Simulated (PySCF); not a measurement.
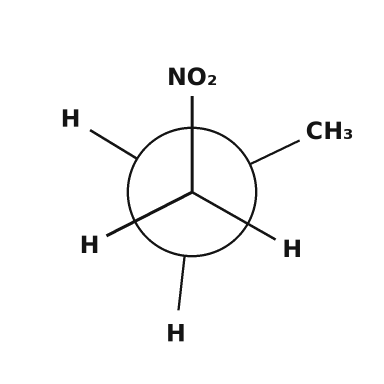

A Newman projection along the C–C bond, carbon in front; angles are drawn as computed, but eclipsed bonds slightly apart. Computed geometry: PBE0-D3(BJ)/def2-SVP optimisation. No frequency run is at hand to confirm it as a minimum.

> Which molecule is it?

C3H7NO2, CCC[N+](=O)[O-]

> What is the torsion angle from the front NO2 to the back CH3? The sign is positive where the front bond must turn clockwise to cover the back bond.

64°, synclinal (gauche). The conformation about this bond is staggered.

The PBE0-D3(BJ)/def2-SVP geometry optimisation behind this (13 atoms in its input) took 71 s of wall time on one thread of AMD EPYC 7B13, with a peak memory of 0.53 GiB. The host was shared, so the time is rough.
